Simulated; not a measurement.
**Molecular dynamics, with input and output: CHF$_{3}$ (part 1 of 2)**

System: CHF$_{3}$.
Method: RHF/def2-SVP.

One setting was made poor on purpose. It belongs to a series of runs on one base structure; here: dynamics from the start. Figures and captions count atoms from 1; the log counts them from 0 in places.

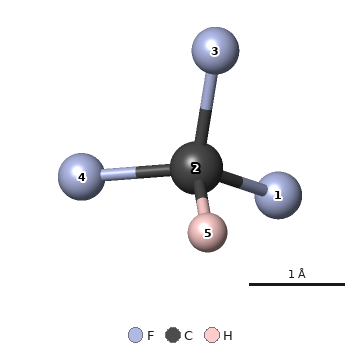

**Figure 1.** The structure as given in the input (ball-and-stick view, seen at a tilt; atoms are numbered from 1 in the order of the input). Bond lengths as drawn: C–F 1.31 Å and C–H 1.08 Å.

## Summary

- outcome: finished
- mean temperature over the second half: 292 K
- trajectory: 40 steps, 80 fs
- ensemble: nve
- temperature in the input: 700.0 K
- time step: 2.0 fs
- potential energy (last step): −9156.5710 eV
- mean-field energy (last step): −9156.5710 eV
- largest force (length of the vector) (last step): 2.150 eV/Å
- hardware: 1 thread of Arm Neoverse V1, 24 GiB of memory available, shared host
- wall time: 20 s
- peak memory: 0.1 GiB

## Notes

A deliberately poor setting: time step. So short a trajectory is not equilibrated.

## The input
```yaml
crystal:
  periodic: [false, false, false]
  atoms:
    - { symbol: F, position_ang: [-0.658382, -0.325621, 1.061794] }
    - { symbol: C, position_ang: [0.018288, 0.052832, 0.006414] }
    - { symbol: F, position_ang: [1.03019, -0.762594, -0.155103] }
    - { symbol: F, position_ang: [-0.760625, -0.035715, -1.042625] }
    - { symbol: H, position_ang: [0.370528, 1.071108, 0.12952] }
basis:
  gaussian: { orbitals: def2-SVP }
hamiltonian:
  xc: hf
md:
  timestep: 2.0
  n_steps: 40
  ensemble: nve
  temperature: 700.0
  initial_velocities: maxwell_boltzmann
  seed: 383254
```

Launch command:
```bash
dft run input.yaml --threads 1 --pin off --max-ram 2048MiB --backend cpu --events-out ev --progress --plain --runs-dir out
```

## What the program printed
```
Engine: dft, aarch64-unknown-linux-gnu
Functional definition: HF
  exchange = exact_x
  correlation = 0
645 factors; integrals over basis functions are off by at most 2.9e-4 eV
mean field evaluation 1: about -9154.0810 eV, gradient 3.8e1 eV
mean field evaluation 2: about -9154.1871 eV, gradient 3.8e1 eV
mean field evaluation 4: about -9156.7520 eV, gradient 2.5e0 eV
mean field evaluation 8: about -9156.7780 eV, gradient 8.5e-5 eV
mean field -9156.77798737 eV, -336.5053843487 hartree, gradient 1.6e-5 eV, S^2 0.000000; 0 other end points of the search recorded, 0 dependent functions left out
the calculation of the forces begins
reference -9156.77798737 eV, -336.5053843487 hartree; 17, 17 occupied and 44, 44 virtual orbitals, 645 factors
md step     0: t =     0.00 fs  T =   700.0 K  F+E_penalty+E_count = -9156.77798737 eV  E_kin = 0.271446 eV  conserved = -9156.50654137 eV  (32 SCF iters)
these checks for a lower state are left out or cut short: starts, cluster_reference, orbital_swaps, neighbouring_geometries, increment
645 factors; integrals over basis functions are off by at most 2.7e-4 eV
mean field evaluation 16: about -9156.7454 eV, gradient 4.4e-3 eV
mean field -9156.74539827 eV, -336.5041867216 hartree, gradient 5.8e-5 eV, S^2 0.000000; 0 other end points of the search recorded, 0 dependent functions left out
[... from here on the field's lines of each further geometry are left out, up to the last ...]
md step     1: t =     2.00 fs  T =   624.8 K  F+E_penalty+E_count = -9156.74539827 eV  E_kin = 0.242270 eV  conserved = -9156.50312794 eV  (31 SCF iters)
md step     2: t =     4.00 fs  T =   478.0 K  F+E_penalty+E_count = -9156.68666823 eV  E_kin = 0.185343 eV  conserved = -9156.50132490 eV  (31 SCF iters)
md step     3: t =     6.00 fs  T =   357.2 K  F+E_penalty+E_count = -9156.63761421 eV  E_kin = 0.138531 eV  conserved = -9156.49908360 eV  (31 SCF iters)
md step     4: t =     8.00 fs  T =   317.9 K  F+E_penalty+E_count = -9156.62509842 eV  E_kin = 0.123287 eV  conserved = -9156.50181159 eV  (31 SCF iters)
md step     5: t =    10.00 fs  T =   283.9 K  F+E_penalty+E_count = -9156.61354596 eV  E_kin = 0.110090 eV  conserved = -9156.50345615 eV  (32 SCF iters)
md step     6: t =    12.00 fs  T =   191.7 K  F+E_penalty+E_count = -9156.57694205 eV  E_kin = 0.074348 eV  conserved = -9156.50259422 eV  (32 SCF iters)
md step     7: t =    14.00 fs  T =    73.8 K  F+E_penalty+E_count = -9156.52856328 eV  E_kin = 0.028618 eV  conserved = -9156.49994495 eV  (32 SCF iters)
md step     8: t =    16.00 fs  T =    25.9 K  F+E_penalty+E_count = -9156.50816880 eV  E_kin = 0.010046 eV  conserved = -9156.49812302 eV  (33 SCF iters)
md step     9: t =    18.00 fs  T =   101.7 K  F+E_penalty+E_count = -9156.54010182 eV  E_kin = 0.039426 eV  conserved = -9156.50067567 eV  (33 SCF iters)
md step    10: t =    20.00 fs  T =   231.3 K  F+E_penalty+E_count = -9156.59180756 eV  E_kin = 0.089687 eV  conserved = -9156.50212098 eV  (32 SCF iters)
md step    11: t =    22.00 fs  T =   337.8 K  F+E_penalty+E_count = -9156.63482465 eV  E_kin = 0.130998 eV  conserved = -9156.50382696 eV  (32 SCF iters)
md step    12: t =    24.00 fs  T =   388.5 K  F+E_penalty+E_count = -9156.65151865 eV  E_kin = 0.150640 eV  conserved = -9156.50087834 eV  (32 SCF iters)
md step    13: t =    26.00 fs  T =   457.0 K  F+E_penalty+E_count = -9156.67823957 eV  E_kin = 0.177210 eV  conserved = -9156.50102934 eV  (31 SCF iters)
md step    14: t =    28.00 fs  T =   555.9 K  F+E_penalty+E_count = -9156.71730736 eV  E_kin = 0.215576 eV  conserved = -9156.50173179 eV  (32 SCF iters)
md step    15: t =    30.00 fs  T =   643.7 K  F+E_penalty+E_count = -9156.75433713 eV  E_kin = 0.249633 eV  conserved = -9156.50470457 eV  (32 SCF iters)
md step    16: t =    32.00 fs  T =   631.7 K  F+E_penalty+E_count = -9156.74954355 eV  E_kin = 0.244943 eV  conserved = -9156.50460094 eV  (32 SCF iters)
md step    17: t =    34.00 fs  T =   525.0 K  F+E_penalty+E_count = -9156.70519744 eV  E_kin = 0.203577 eV  conserved = -9156.50162048 eV  (32 SCF iters)
md step    18: t =    36.00 fs  T =   410.2 K  F+E_penalty+E_count = -9156.66086419 eV  E_kin = 0.159050 eV  conserved = -9156.50181391 eV  (32 SCF iters)
md step    19: t =    38.00 fs  T =   318.2 K  F+E_penalty+E_count = -9156.62320239 eV  E_kin = 0.123405 eV  conserved = -9156.49979774 eV  (32 SCF iters)
md step    20: t =    40.00 fs  T =   269.9 K  F+E_penalty+E_count = -9156.60862935 eV  E_kin = 0.104645 eV  conserved = -9156.50398432 eV  (34 SCF iters)
md step    21: t =    42.00 fs  T =   180.8 K  F+E_penalty+E_count = -9156.57172806 eV  E_kin = 0.070098 eV  conserved = -9156.50163013 eV  (32 SCF iters)
md step    22: t =    44.00 fs  T =    96.0 K  F+E_penalty+E_count = -9156.53791602 eV  E_kin = 0.037233 eV  conserved = -9156.50068344 eV  (32 SCF iters)
md step    23: t =    46.00 fs  T =    64.4 K  F+E_penalty+E_count = -9156.52461193 eV  E_kin = 0.024962 eV  conserved = -9156.49964975 eV  (32 SCF iters)
md step    24: t =    48.00 fs  T =   133.5 K  F+E_penalty+E_count = -9156.55074792 eV  E_kin = 0.051753 eV  conserved = -9156.49899509 eV  (33 SCF iters)
md step    25: t =    50.00 fs  T =   288.7 K  F+E_penalty+E_count = -9156.61591582 eV  E_kin = 0.111953 eV  conserved = -9156.50396272 eV  (32 SCF iters)
md step    26: t =    52.00 fs  T =   400.4 K  F+E_penalty+E_count = -9156.65796209 eV  E_kin = 0.155284 eV  conserved = -9156.50267826 eV  (31 SCF iters)
md step    27: t =    54.00 fs  T =   463.9 K  F+E_penalty+E_count = -9156.68406377 eV  E_kin = 0.179903 eV  conserved = -9156.50416112 eV  (31 SCF iters)
md step    28: t =    56.00 fs  T =   470.4 K  F+E_penalty+E_count = -9156.68246169 eV  E_kin = 0.182407 eV  conserved = -9156.50005486 eV  (31 SCF iters)
md step    29: t =    58.00 fs  T =   519.4 K  F+E_penalty+E_count = -9156.70279810 eV  E_kin = 0.201429 eV  conserved = -9156.50136957 eV  (32 SCF iters)
md step    30: t =    60.00 fs  T =   593.2 K  F+E_penalty+E_count = -9156.73334261 eV  E_kin = 0.230025 eV  conserved = -9156.50331799 eV  (31 SCF iters)
md step    31: t =    62.00 fs  T =   615.9 K  F+E_penalty+E_count = -9156.74266462 eV  E_kin = 0.238823 eV  conserved = -9156.50384184 eV  (32 SCF iters)
md step    32: t =    64.00 fs  T =   549.8 K  F+E_penalty+E_count = -9156.71860178 eV  E_kin = 0.213198 eV  conserved = -9156.50540367 eV  (31 SCF iters)
md step    33: t =    66.00 fs  T =   380.1 K  F+E_penalty+E_count = -9156.64749769 eV  E_kin = 0.147377 eV  conserved = -9156.50012064 eV  (32 SCF iters)
md step    34: t =    68.00 fs  T =   237.6 K  F+E_penalty+E_count = -9156.59260659 eV  E_kin = 0.092134 eV  conserved = -9156.50047302 eV  (32 SCF iters)
md step    35: t =    70.00 fs  T =   163.5 K  F+E_penalty+E_count = -9156.56284361 eV  E_kin = 0.063409 eV  conserved = -9156.49943463 eV  (32 SCF iters)
md step    36: t =    72.00 fs  T =   161.8 K  F+E_penalty+E_count = -9156.56504201 eV  E_kin = 0.062743 eV  conserved = -9156.50229863 eV  (32 SCF iters)
md step    37: t =    74.00 fs  T =   151.2 K  F+E_penalty+E_count = -9156.56161148 eV  E_kin = 0.058631 eV  conserved = -9156.50298015 eV  (32 SCF iters)
md step    38: t =    76.00 fs  T =   107.0 K  F+E_penalty+E_count = -9156.54220990 eV  E_kin = 0.041506 eV  conserved = -9156.50070397 eV  (31 SCF iters)
md step    39: t =    78.00 fs  T =    99.4 K  F+E_penalty+E_count = -9156.53797003 eV  E_kin = 0.038558 eV  conserved = -9156.49941249 eV  (32 SCF iters)
the calculation of the forces begins
reference -9156.57104051 eV, -336.4977791921 hartree; 17, 17 occupied and 44, 44 virtual orbitals, 645 factors
645 factors; integrals over basis functions are off by at most 3.2e-4 eV
mean field -9156.57104051 eV, -336.4977791921 hartree, gradient 5.9e-5 eV, S^2 0.000000; 1 other end points of the search recorded, 0 dependent functions left out
the calculation of the forces begins
reference -9156.57104051 eV, -336.4977791921 hartree; 17, 17 occupied and 44, 44 virtual orbitals, 645 factors
md step    40: t =    80.00 fs  T =   186.0 K  F+E_penalty+E_count = -9156.57104051 eV  E_kin = 0.072130 eV  conserved = -9156.49891042 eV  (33 SCF iters)
```

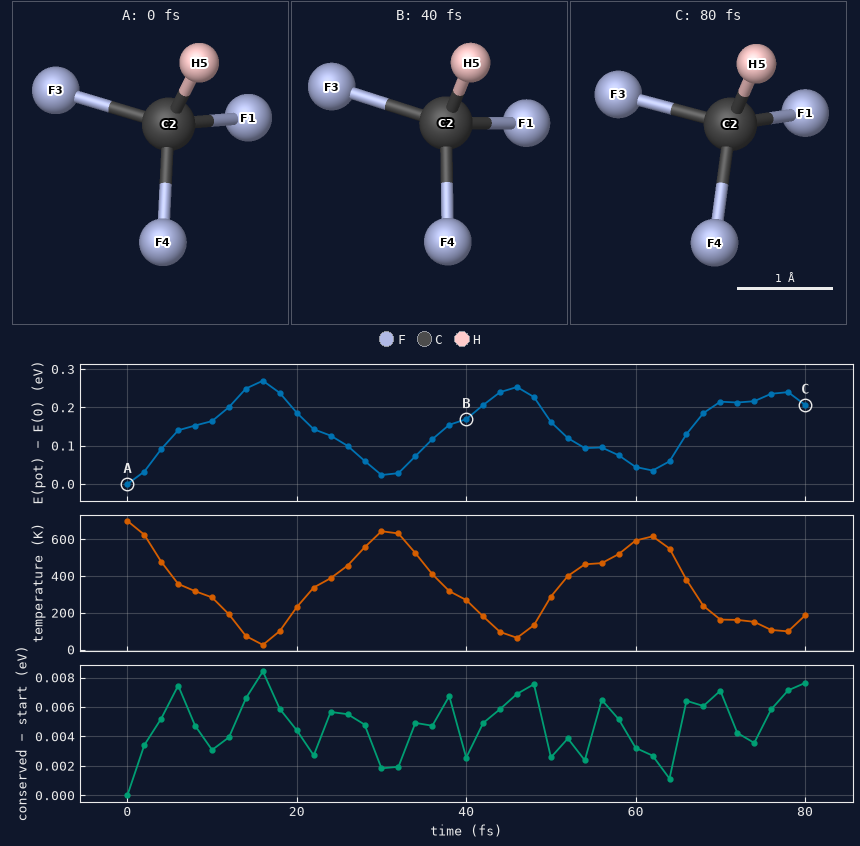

**Figure 2.** Frames of the molecular dynamics (ball-and-stick, seen at a tilt) above the curves, on which the letters mark them. The trajectory kept here has 41 frames over 80 fs. The temperature starts at 700 K, ranges from 26 to 700 K and averages 292 K over the second half. The potential energy ends 0.207 eV above its first value. The conserved quantity stays within 0.0084 eV. After an unweighted best fit of the last frame on the first, the root-mean-square displacement is 0.06 Å.

```
Total energy: -9156.57104051 eV, -336.4977791921 hartree
Atom 0 at    -0.621201    -0.340918     1.105195 Å, force    -1.058911     0.417087    -0.219165 eV/Å
Atom 1 at    -0.012556     0.064827     0.034428 Å, force     0.736222     0.510902    -1.894611 eV/Å
Atom 2 at     0.966310    -0.745581    -0.160990 Å, force     1.900621    -0.970352     0.262086 eV/Å
Atom 3 at    -0.714527    -0.046128    -1.096227 Å, force    -0.977782     0.396764     1.417958 eV/Å
Atom 4 at     0.372442     1.092110     0.098927 Å, force    -0.600150    -0.354402     0.433732 eV/Å
Dipole moment:     0.095275     0.355940     0.101210 e Å
```

## Trajectory as extended XYZ (Å, eV, eV/Å), 41 frames, from step=0 to step=40
```
5
Properties=species:S:1:pos:R:3:forces:R:3 step=0 time_fs=0.0 energy=-9156.77799 temperature=700.0
F    -0.6584   -0.3256    1.0618   -0.0049  -0.0024   0.0084
C     0.0183    0.0528    0.0064   -0.0010  -0.0006  -0.0017
F     1.0302   -0.7626   -0.1551    0.0080  -0.0057  -0.0009
F    -0.7606   -0.0357   -1.0426   -0.0054  -0.0003  -0.0072
H     0.3705    1.0711    0.1295    0.0034   0.0090   0.0015
5
Properties=species:S:1:pos:R:3:forces:R:3 step=1 time_fs=2.0 energy=-9156.74540 temperature=624.8
F    -0.6522   -0.3271    1.0789   -0.0470  -0.1049  -0.5372
C     0.0212    0.0517    0.0052   -1.0875  -0.2418   0.3793
F     1.0163   -0.7582   -0.1571    0.6434  -0.2987  -0.0745
F    -0.7530   -0.0373   -1.0596    0.1526   0.1403   0.5681
H     0.3377    1.0607    0.1792    0.3385   0.5051  -0.3358
5
Properties=species:S:1:pos:R:3:forces:R:3 step=2 time_fs=4.0 energy=-9156.68667 temperature=478.0
F    -0.6461   -0.3288    1.0950   -0.1218  -0.1833  -0.9582
C     0.0207    0.0497    0.0052   -1.5794   0.4113   0.6998
F     1.0037   -0.7544   -0.1593    1.1835  -0.5801  -0.1086
F    -0.7451   -0.0387   -1.0755    0.1939   0.2344   1.0442
H     0.3179    1.0696    0.2160    0.3237   0.1177  -0.6772
5
Properties=species:S:1:pos:R:3:forces:R:3 step=3 time_fs=6.0 energy=-9156.63761 temperature=357.2
F    -0.6403   -0.3309    1.1091   -0.2054  -0.1570  -1.2638
C     0.0150    0.0491    0.0074   -1.5103   0.9861   0.7482
F     0.9935   -0.7517   -0.1616    1.4641  -0.7242  -0.0641
F    -0.7367   -0.0395   -1.0892    0.0813   0.2758   1.3964
H     0.3105    1.0830    0.2269    0.1703  -0.3807  -0.8167
5
Properties=species:S:1:pos:R:3:forces:R:3 step=4 time_fs=8.0 energy=-9156.62510 temperature=317.9
F    -0.6349   -0.3334    1.1207   -0.2969  -0.0117  -1.4557
C     0.0045    0.0516    0.0120   -1.0422   0.6114   0.3556
F     0.9863   -0.7506   -0.1641    1.4166  -0.6548   0.0697
F    -0.7282   -0.0398   -1.1001   -0.1775   0.2739   1.6144
H     0.3096    1.0818    0.2065    0.1000  -0.2187  -0.5840
5
Properties=species:S:1:pos:R:3:forces:R:3 step=5 time_fs=10.0 energy=-9156.61355 temperature=283.9
F    -0.6301   -0.3358    1.1293   -0.3994   0.2071  -1.5461
C    -0.0093    0.0561    0.0178   -0.2796  -0.3217  -0.2842
F     0.9819   -0.7507   -0.1665    1.1334  -0.4380   0.2596
F    -0.7201   -0.0396   -1.1077   -0.5495   0.2168   1.6879
H     0.3125    1.0723    0.1638    0.0951   0.3358  -0.1172
5
Properties=species:S:1:pos:R:3:forces:R:3 step=6 time_fs=12.0 energy=-9156.57694 temperature=191.7
F    -0.6261   -0.3378    1.1347   -0.5192   0.4048  -1.5504
C    -0.0241    0.0596    0.0227    0.7754  -0.6199  -0.8176
F     0.9799   -0.7518   -0.1683    0.7810  -0.1950   0.4442
F    -0.7131   -0.0389   -1.1119   -0.9718   0.0962   1.6175
H     0.3190    1.0756    0.1165   -0.0654   0.3139   0.3064
5
Properties=species:S:1:pos:R:3:forces:R:3 step=7 time_fs=14.0 energy=-9156.52856 temperature=73.8
F    -0.6231   -0.3390    1.1370   -0.6468   0.5060  -1.4934
C    -0.0363    0.0611    0.0249    1.8267  -0.2337  -1.0945
F     0.9794   -0.7532   -0.1692    0.4894   0.0146   0.5671
F    -0.7080   -0.0380   -1.1128   -1.3490  -0.0477   1.4315
H     0.3231    1.0909    0.0810   -0.3203  -0.2393   0.5892
5
Properties=species:S:1:pos:R:3:forces:R:3 step=8 time_fs=16.0 energy=-9156.50817 temperature=25.9
F    -0.6215   -0.3392    1.1363   -0.7421   0.5061  -1.4208
C    -0.0427    0.0618    0.0236    2.3213  -0.1440  -1.0434
F     0.9799   -0.7547   -0.1690    0.3329   0.1759   0.5956
F    -0.7057   -0.0372   -1.1108   -1.5923  -0.1545   1.1730
H     0.3149    1.0971    0.0681   -0.3198  -0.3834   0.6957
5
Properties=species:S:1:pos:R:3:forces:R:3 step=9 time_fs=18.0 energy=-9156.54010 temperature=101.7
F    -0.6214   -0.3383    1.1327   -0.7812   0.4115  -1.3534
C    -0.0416    0.0621    0.0190    2.1004  -0.5719  -0.6543
F     0.9812   -0.7557   -0.1676    0.3357   0.2718   0.5237
F    -0.7067   -0.0367   -1.1064   -1.6460  -0.1896   0.8986
H     0.2944    1.0886    0.0818   -0.0089   0.0781   0.5854
```
